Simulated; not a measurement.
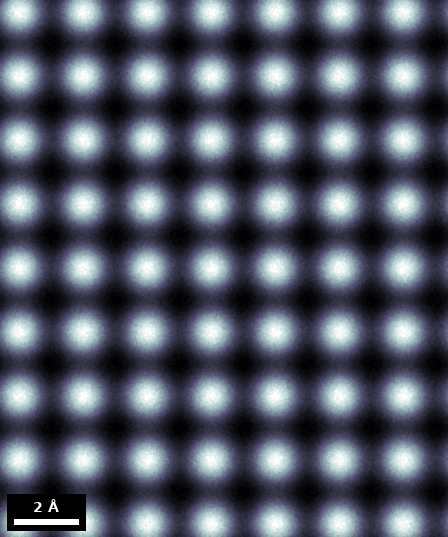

Z-contrast image of Ag (Fm-3m, No. 225) along [001]. The image is simulated as a sum over atoms of Z^1.7, blurred by a 1.20 Å probe (no channelling). The probe carries 15 % of its weight in a tail 2.5 times as wide. Shot noise was added. Structure used: the geometry given to an electronic-structure calculation, possibly off equilibrium.

Question: What can be read from this image?

Answer: The columns repeat on a square net with a repeat of 2.00 Å (plane group p4mm). All columns are alike (Ag). The shortest distance between visible columns is 2.00 Å in projection. Along the beam the structure repeats every 4.00 Å (by the cell; the image doesn't show it).

The LDA single point behind this needed 3.1 s of wall time on 4 threads (processor not recorded). The program was a development build.
